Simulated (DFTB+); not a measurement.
C₂H₂AlCl: geometry relaxation (part 4 of 4)

The same run, continued: C₂H₂AlCl, SMILES C#[C][AlH][Cl]; GFN1-xTB, R-SCC, dispersion built in (DFTB+ 25.1). The geometry comes from this level: GFN2-xTB.

Geometry of the input (Å):
```
C  0.2997  0.9480  -1.6312
C  0.1264  0.3756  -0.5777
Al -0.1509  -0.5501  1.1051
Cl -1.1521  -2.2974  1.2671
H  0.4560  1.4503  -2.5461
H  0.4209  0.0736  2.3827
```

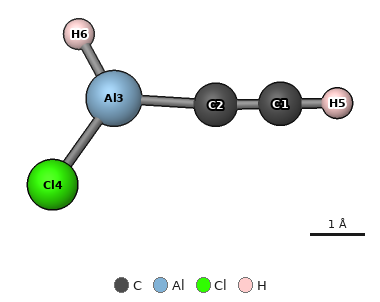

Figure 1. The geometry at step 18 of the log (ball-and-stick view, seen at a tilt; atoms are numbered from 1 in the order of the input).

## File detailed.out, continued
```
Orbital populations (up)
 Atom Sh.   l   m       Population  Label
    1   1   0   0       1.10880791  s
    1   2   1  -1       0.97780706  p_y
    1   2   1   0       0.97391734  p_z
    1   2   1   1       0.96891103  p_x
    2   1   0   0       1.20161585  s
    2   2   1  -1       0.97238478  p_y
    2   2   1   0       1.00796019  p_z
    2   2   1   1       0.95412641  p_x
    3   1   0   0       1.17410782  s
    3   2   1  -1       0.30806033  p_y
    3   2   1   0       0.53715502  p_z
    3   2   1   1       0.19072276  p_x
    3   3   2  -2       0.05279002  d_xy
    3   3   2  -1       0.07802317  d_yz
    3   3   2   0       0.13005889  d_z2
    3   3   2   1       0.09290960  d_xz
    3   3   2   2       0.07081017  d_x2-y2
    4   1   0   0       1.86471850  s
    4   2   1  -1       1.68255346  p_y
    4   2   1   0       1.85344647  p_z
    4   2   1   1       1.77678424  p_x
    4   3   2  -2      -0.00065366  d_xy
    4   3   2  -1      -0.00074559  d_yz
    4   3   2   0      -0.00203994  d_z2
    4   3   2   1      -0.00112674  d_xz
    4   3   2   2      -0.00199202  d_x2-y2
    5   1   0   0       0.93894562  s
    5   2   0   0       0.00113544  s2
    6   1   0   0       1.08841622  s
    6   2   0   0       0.00038966  s2

Fermi level:                        -0.3459723643 H           -9.4144 eV
Band energy:                       -11.0374041429 H         -300.3430 eV
TS:                                  0.0000000000 H            0.0000 eV
Band free energy (E-TS):           -11.0374041429 H         -300.3430 eV
Extrapolated E(0K):                -11.0374041429 H         -300.3430 eV
Input / Output electrons (q):     20.0000000000     20.0000000000

Energy H0:                         -10.9924245302 H         -299.1191 eV
Energy SCC:                          0.0046583427 H            0.1268 eV
Total Electronic energy:           -10.9877661875 H         -298.9923 eV
Repulsive energy:                    0.1481371680 H            4.0310 eV
Halogen correction energy:           0.0000000000 H            0.0000 eV
Total energy:                      -10.8414050203 H         -295.0096 eV
Extrapolated to 0:                 -10.8414050203 H         -295.0096 eV
Total Mermin free energy:          -10.8414050203 H         -295.0096 eV
Force related energy:              -10.8414050203 H         -295.0096 eV

Non-constrained calculation

SCC converged

Full geometry written in geo_end.{xyz|gen}

Total Forces
    1      0.000011739701      0.000004002089      0.000033940035
    2     -0.000022511412      0.000017740099     -0.000010853478
    3      0.000025166768     -0.000001905600     -0.000010281350
    4      0.000003513128      0.000011896887      0.000001563270
    5     -0.000003743985     -0.000021126148     -0.000003447035
    6     -0.000014164200     -0.000010607326     -0.000010921443

Maximal derivative component:        0.339400E-04 au

Dipole moment:    0.44561600    0.75176350    0.02487757 au
Dipole moment:    1.13264298    1.91079237    0.06323248 Debye

Geometry converged
```

## Trajectory as extended XYZ (Å, eV, eV/Å), 36 frames, from step=0 to step=35
```
6
Properties=species:S:1:pos:R:3 step=0 energy=-294.95774
C     0.2997    0.9480   -1.6312
C     0.1264    0.3756   -0.5777
Al   -0.1509   -0.5501    1.1051
Cl   -1.1521   -2.2974    1.2671
H     0.4560    1.4503   -2.5461
H     0.4209    0.0736    2.3827
6
Properties=species:S:1:pos:R:3 step=1 energy=-294.98044
C     0.2994    0.9466   -1.6283
C     0.1247    0.3723   -0.5761
Al   -0.1441   -0.5387    1.1059
Cl   -1.1568   -2.3052    1.2661
H     0.4565    1.4521   -2.5490
H     0.4203    0.0730    2.3813
6
Properties=species:S:1:pos:R:3 step=2 energy=-294.99262
C     0.2994    0.9460   -1.6267
C     0.1213    0.3659   -0.5740
Al   -0.1344   -0.5231    1.1086
Cl   -1.1630   -2.3148    1.2631
H     0.4569    1.4534   -2.5506
H     0.4197    0.0725    2.3796
6
Properties=species:S:1:pos:R:3 step=3 energy=-294.99360
C     0.2991    0.9443   -1.6234
C     0.1200    0.3646   -0.5776
Al   -0.1315   -0.5187    1.1106
Cl   -1.1643   -2.3165    1.2608
H     0.4569    1.4535   -2.5503
H     0.4199    0.0728    2.3799
6
Properties=species:S:1:pos:R:3 step=4 energy=-294.99530
C     0.2994    0.9450   -1.6245
C     0.1186    0.3624   -0.5778
Al   -0.1307   -0.5177    1.1118
Cl   -1.1643   -2.3160    1.2589
H     0.4567    1.4530   -2.5491
H     0.4203    0.0733    2.3807
6
Properties=species:S:1:pos:R:3 step=5 energy=-294.99814
C     0.2998    0.9455   -1.6253
C     0.1143    0.3557   -0.5805
Al   -0.1285   -0.5149    1.1155
Cl   -1.1638   -2.3133    1.2521
H     0.4564    1.4519   -2.5458
H     0.4219    0.0753    2.3839
6
Properties=species:S:1:pos:R:3 step=6 energy=-295.00149
C     0.3000    0.9449   -1.6244
C     0.1068    0.3443   -0.5856
Al   -0.1253   -0.5109    1.1214
Cl   -1.1626   -2.3078    1.2401
H     0.4560    1.4507   -2.5415
H     0.4251    0.0790    2.3899
6
Properties=species:S:1:pos:R:3 step=7 energy=-295.00462
C     0.2995    0.9425   -1.6214
C     0.0979    0.3305   -0.5914
Al   -0.1217   -0.5065    1.1275
Cl   -1.1607   -2.3005    1.2250
H     0.4559    1.4503   -2.5377
H     0.4292    0.0840    2.3977
6
Properties=species:S:1:pos:R:3 step=8 energy=-295.00621
C     0.2985    0.9396   -1.6182
C     0.0928    0.3225   -0.5940
Al   -0.1199   -0.5040    1.1300
Cl   -1.1594   -2.2956    1.2154
H     0.4561    1.4506   -2.5364
H     0.4320    0.0874    2.4027
6
Properties=species:S:1:pos:R:3 step=9 energy=-295.00663
C     0.2977    0.9377   -1.6168
C     0.0922    0.3212   -0.5935
Al   -0.1197   -0.5036    1.1295
Cl   -1.1591   -2.2944    1.2130
H     0.4563    1.4510   -2.5364
H     0.4328    0.0885    2.4038
6
Properties=species:S:1:pos:R:3 step=10 energy=-295.00682
C     0.2969    0.9364   -1.6165
C     0.0927    0.3216   -0.5923
Al   -0.1198   -0.5034    1.1286
Cl   -1.1592   -2.2943    1.2122
H     0.4564    1.4511   -2.5363
H     0.4330    0.0890    2.4038
6
Properties=species:S:1:pos:R:3 step=11 energy=-295.00712
C     0.2953    0.9339   -1.6164
C     0.0936    0.3223   -0.5900
Al   -0.1197   -0.5029    1.1276
Cl   -1.1594   -2.2939    1.2100
H     0.4564    1.4509   -2.5353
H     0.4336    0.0902    2.4036
6
Properties=species:S:1:pos:R:3 step=12 energy=-295.00744
C     0.2932    0.9306   -1.6168
C     0.0946    0.3230   -0.5874
Al   -0.1192   -0.5021    1.1272
Cl   -1.1596   -2.2931    1.2060
H     0.4564    1.4502   -2.5332
H     0.4346    0.0920    2.4034
6
Properties=species:S:1:pos:R:3 step=13 energy=-295.00772
C     0.2910    0.9274   -1.6174
C     0.0955    0.3236   -0.5852
Al   -0.1186   -0.5013    1.1281
Cl   -1.1598   -2.2921    1.2011
H     0.4561    1.4492   -2.5306
H     0.4356    0.0940    2.4032
6
Properties=species:S:1:pos:R:3 step=14 energy=-295.00789
C     0.2898    0.9256   -1.6181
C     0.0963    0.3244   -0.5838
Al   -0.1181   -0.5012    1.1297
Cl   -1.1600   -2.2915    1.1979
H     0.4558    1.4483   -2.5292
H     0.4362    0.0951    2.4026
6
Properties=species:S:1:pos:R:3 step=15 energy=-295.00801
C     0.2892    0.9248   -1.6184
C     0.0968    0.3248   -0.5831
Al   -0.1178   -0.5013    1.1317
Cl   -1.1601   -2.2910    1.1955
H     0.4555    1.4476   -2.5288
H     0.4365    0.0958    2.4022
6
Properties=species:S:1:pos:R:3 step=16 energy=-295.00809
C     0.2890    0.9244   -1.6183
C     0.0972    0.3252   -0.5825
Al   -0.1177   -0.5016    1.1335
Cl   -1.1603   -2.2908    1.1935
H     0.4551    1.4471   -2.5292
H     0.4368    0.0964    2.4021
6
Properties=species:S:1:pos:R:3 step=17 energy=-295.00817
C     0.2890    0.9243   -1.6180
C     0.0977    0.3258   -0.5816
Al   -0.1176   -0.5020    1.1348
Cl   -1.1606   -2.2908    1.1920
H     0.4545    1.4465   -2.5302
H     0.4370    0.0969    2.4022
6
Properties=species:S:1:pos:R:3 step=18 energy=-295.00825
C     0.2891    0.9243   -1.6176
C     0.0986    0.3268   -0.5804
Al   -0.1176   -0.5024    1.1358
Cl   -1.1610   -2.2910    1.1903
H     0.4537    1.4456   -2.5315
H     0.4373    0.0974    2.4026
6
Properties=species:S:1:pos:R:3 step=19 energy=-295.00835
C     0.2893    0.9244   -1.6169
C     0.0999    0.3284   -0.5786
Al   -0.1176   -0.5029    1.1365
Cl   -1.1617   -2.2914    1.1879
H     0.4524    1.4439   -2.5332
H     0.4378    0.0982    2.4035
6
Properties=species:S:1:pos:R:3 step=20 energy=-295.00847
C     0.2897    0.9247   -1.6161
C     0.1017    0.3305   -0.5764
Al   -0.1175   -0.5032    1.1372
Cl   -1.1626   -2.2918    1.1843
H     0.4503    1.4412   -2.5348
H     0.4386    0.0993    2.4051
6
Properties=species:S:1:pos:R:3 step=21 energy=-295.00858
C     0.2900    0.9250   -1.6153
C     0.1033    0.3323   -0.5747
Al   -0.1171   -0.5030    1.1377
Cl   -1.1634   -2.2919    1.1803
H     0.4482    1.4381   -2.5357
H     0.4393    0.1002    2.4070
6
Properties=species:S:1:pos:R:3 step=22 energy=-295.00865
C     0.2903    0.9252   -1.6150
C     0.1040    0.3330   -0.5740
Al   -0.1167   -0.5025    1.1380
Cl   -1.1636   -2.2915    1.1777
H     0.4469    1.4360   -2.5357
H     0.4396    0.1005    2.4083
6
Properties=species:S:1:pos:R:3 step=23 energy=-295.00870
C     0.2905    0.9256   -1.6148
C     0.1041    0.3331   -0.5742
Al   -0.1163   -0.5019    1.1380
Cl   -1.1634   -2.2910    1.1770
H     0.4462    1.4349   -2.5356
H     0.4394    0.1000    2.4089
6
Properties=species:S:1:pos:R:3 step=24 energy=-295.00877
C     0.2909    0.9262   -1.6146
C     0.1043    0.3333   -0.5742
Al   -0.1158   -0.5009    1.1381
Cl   -1.1629   -2.2899    1.1760
H     0.4452    1.4335   -2.5359
H     0.4387    0.0987    2.4097
6
Properties=species:S:1:pos:R:3 step=25 energy=-295.00888
C     0.2912    0.9265   -1.6140
C     0.1059    0.3350   -0.5728
Al   -0.1149   -0.4996    1.1386
Cl   -1.1623   -2.2881    1.1732
H     0.4430    1.4303   -2.5371
H     0.4377    0.0968    2.4111
6
Properties=species:S:1:pos:R:3 step=26 energy=-295.00902
C     0.2913    0.9265   -1.6132
C     0.1090    0.3384   -0.5695
Al   -0.1137   -0.4979    1.1398
Cl   -1.1616   -2.2853    1.1678
H     0.4393    1.4252   -2.5397
H     0.4363    0.0940    2.4135
6
Properties=species:S:1:pos:R:3 step=27 energy=-295.00910
C     0.2912    0.9262   -1.6126
C     0.1115    0.3412   -0.5668
Al   -0.1128   -0.4967    1.1405
Cl   -1.1611   -2.2834    1.1641
H     0.4367    1.4219   -2.5421
H     0.4353    0.0920    2.4155
6
Properties=species:S:1:pos:R:3 step=28 energy=-295.00917
C     0.2905    0.9251   -1.6127
C     0.1130    0.3428   -0.5650
Al   -0.1123   -0.4961    1.1413
Cl   -1.1610   -2.2824    1.1611
H     0.4355    1.4203   -2.5434
H     0.4351    0.0914    2.4170
6
Properties=species:S:1:pos:R:3 step=29 energy=-295.00924
C     0.2896    0.9237   -1.6132
C     0.1145    0.3445   -0.5634
Al   -0.1116   -0.4953    1.1421
Cl   -1.1608   -2.2811    1.1580
H     0.4344    1.4190   -2.5448
H     0.4348    0.0905    2.4194
6
Properties=species:S:1:pos:R:3 step=30 energy=-295.00936
C     0.2882    0.9217   -1.6147
C     0.1167    0.3472   -0.5616
Al   -0.1107   -0.4940    1.1432
Cl   -1.1605   -2.2796    1.1544
H     0.4330    1.4174   -2.5469
H     0.4342    0.0886    2.4235
6
Properties=species:S:1:pos:R:3 step=31 energy=-295.00952
C     0.2870    0.9201   -1.6169
C     0.1197    0.3512   -0.5601
Al   -0.1091   -0.4917    1.1446
Cl   -1.1600   -2.2773    1.1501
H     0.4305    1.4146   -2.5502
H     0.4328    0.0847    2.4300
6
Properties=species:S:1:pos:R:3 step=32 energy=-295.00963
C     0.2866    0.9198   -1.6189
C     0.1220    0.3544   -0.5598
Al   -0.1076   -0.4895    1.1457
Cl   -1.1594   -2.2754    1.1473
H     0.4282    1.4120   -2.5530
H     0.4311    0.0806    2.4359
6
Properties=species:S:1:pos:R:3 step=33 energy=-295.00966
C     0.2868    0.9203   -1.6193
C     0.1218    0.3543   -0.5605
Al   -0.1073   -0.4891    1.1459
Cl   -1.1593   -2.2752    1.1473
H     0.4279    1.4115   -2.5530
H     0.4309    0.0799    2.4368
6
Properties=species:S:1:pos:R:3 step=34 energy=-295.00966
C     0.2868    0.9204   -1.6194
C     0.1218    0.3543   -0.5605
Al   -0.1073   -0.4891    1.1459
Cl   -1.1593   -2.2752    1.1473
H     0.4279    1.4115   -2.5529
H     0.4309    0.0799    2.4367
6
Properties=species:S:1:pos:R:3 step=35 energy=-295.00966
C     0.2868    0.9204   -1.6193
C     0.1218    0.3543   -0.5605
Al   -0.1072   -0.4891    1.1460
Cl   -1.1593   -2.2752    1.1473
H     0.4279    1.4114   -2.5529
H     0.4309    0.0799    2.4367
```

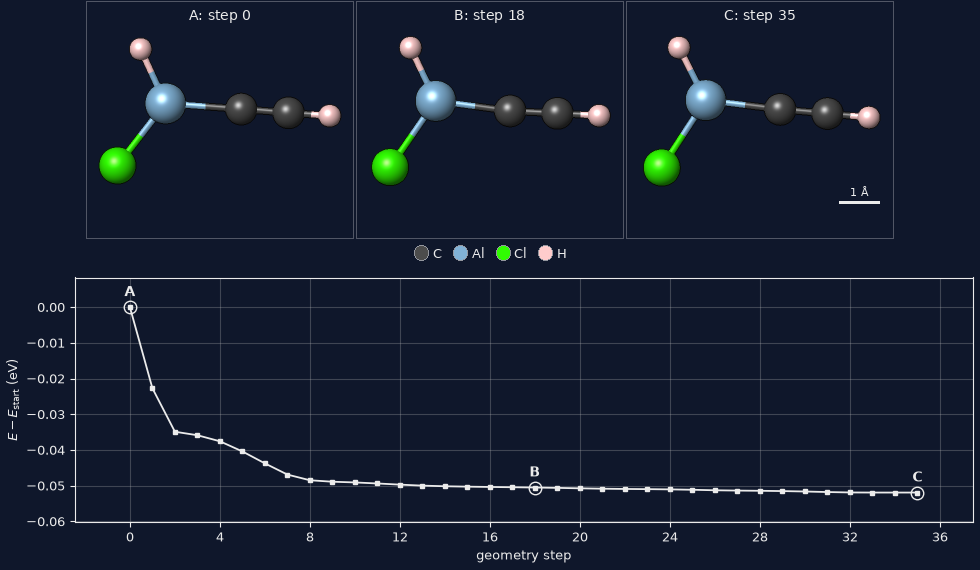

Figure 2. Frames of the relaxation (ball-and-stick view, seen at a tilt) above the curves, on which the letters mark them (steps are counted from 0).

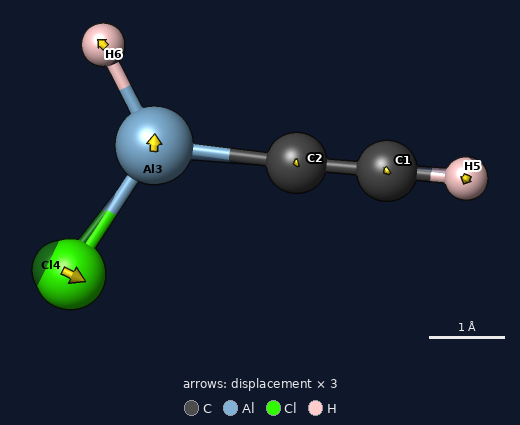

Figure 3. Start (faint) and end (solid) with the displacements as yellow arrows, magnified 3 times (ball-and-stick view, seen at a tilt). The two geometries are laid on each other by the best rigid fit. The largest move after the best rigid fit is that of Cl4, 0.12 Å. Largest moves by element: Cl 0.12 Å, Al 0.09 Å, H 0.06 Å, C 0.03 Å. Distances before and after: Al3–Cl4 2.020 → 2.073 Å, C2–Al3 1.941 → 1.917 Å, Al3–H6 1.532 → 1.510 Å, C1–H5 1.055 → 1.064 Å. Among the angles that change: C2–Al3–Cl4 123.6° → 116.1°, C2–Al3–H6 118.4° → 123.5°, Cl4–Al3–H6 118.0° → 120.3°. The energy falls by 0.052 eV in 35 geometry steps. (Atoms are counted from 1 in the order of the input.)

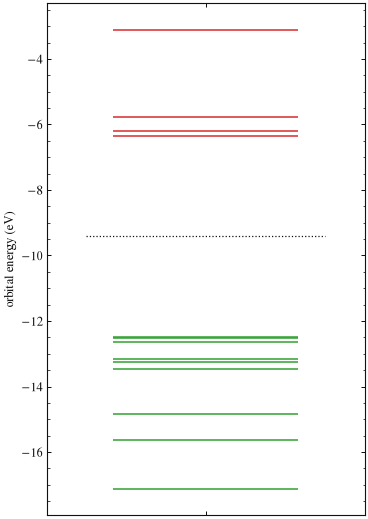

Figure 4. Orbital energies near the frontier; the dotted line parts filled from empty levels, and levels within 0.02 eV of each other stand side by side. Highest filled −12.49 eV, lowest empty −6.34 eV, 6.15 eV apart.

## Results in brief

| quantity | value |
| --- | --- |
| outcome | converged |
| Mermin free energy | −10.841405 hartree |
| basis functions | 30 |
| largest force | 0.002 eV/Å |
| HOMO | −12.49 eV |
| LUMO | −6.34 eV |
| dipole moment | 2.22 D |
| wall time | 1.1 s |
| peak memory | 0.072 GiB |

## Notes

Settings noted for this run: gtol.

Hardware used: one thread of Intel Xeon Platinum 8259CL (Skylake/Cascade Lake). The host was shared with other jobs.
